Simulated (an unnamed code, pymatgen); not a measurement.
# From a powder pattern to the unit cell

Radiation: neutrons of λ = 1.494 Å. One phase. It contains Os and Rh.

Simulated with pymatgen: kinematic powder neutron diffraction, constant wavelength, bound coherent scattering lengths of natural elements, Lorentz factor 1/(sin² θ cos θ), nuclear scattering alone; no thermal factor. Listed are all lines between 5° and 120°.

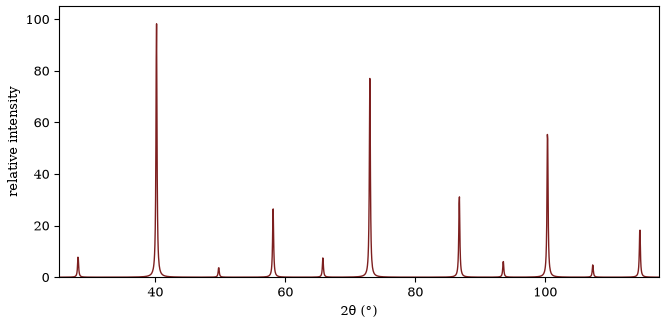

```
 2θ (°)      I
 28.112    8.2
 40.177  100.0
 49.753    3.9
 58.122   26.9
 65.786    7.6
 73.012   77.9
 86.776   32.3
 93.539    6.4
100.352   58.7
107.318    4.9
114.560   19.3
```

Find the lattice, the cell and the symmetry.

Take 1/d² = (2 sin θ/λ)² for each line. The values are whole multiples N of one number, 0.105707 Å⁻², so the metric is cubic with N = h² + k² + l².

```
 2θ (°)  1/d² (Å⁻²)   N       hkl  a = d√N (Å)
 28.112     0.10571   1       100       3.0757
 40.177     0.21142   2       110       3.0757
 49.753     0.31712   3       111       3.0757
 58.122     0.42283   4       200       3.0757
 65.786     0.52853   5       210       3.0757
 73.012     0.63424   6       211       3.0757
 86.776     0.84565   8       220       3.0757
 93.539     0.95135   9  221, 300       3.0757
100.352     1.05706  10       310       3.0757
107.318     1.16277  11       311       3.0757
114.560     1.26848  12       222       3.0757
```

Cell: a = 3.0757 Å; volume 29.1 Å³.

In the true structure no condition holds for general hkl: the lattice is primitive. The space group sets no further condition on zones or rows. Absences alone leave P23, Pm-3, P432, P-43m and Pm-3m; intensities must choose among them.

The lines alone don't give the cell's content. In the model, 1 formula unit of OsRh fills the cell, 14.5 Å³ a site, density 16.73 g/cm³.

The pattern was computed from this structure, OsRh, Pm-3m (no. 221):

| site | atom | x | y | z |
| --- | --- | --- | --- | --- |
| 1a | Os | 0 | 0 | 0 |
| 1b | Rh | 1/2 | 1/2 | 1/2 |

A made-up structure: cell and coordinates come from a PBE relaxation of a made-up starting structure.

Run times and hardware (OsRh), all on 4 threads of Arm Neoverse V1, shared host:

| program | run | level | atoms | k-mesh | cutoff | wall time |
| --- | --- | --- | --- | --- | --- | --- |
| pymatgen | neutron powder pattern | – | – | – | – | 1.3 s |
| unnamed code | cell relaxation | PBE | 2 | 9×9×9 | 420 eV | 5.1 s |

[Logs are printed without paths, hosts, clocks, repeated set-up lines and the standing remarks that a program may print on its own settings, such as how far it seeks lower states.]

[A formula made up here can match a known compound.]
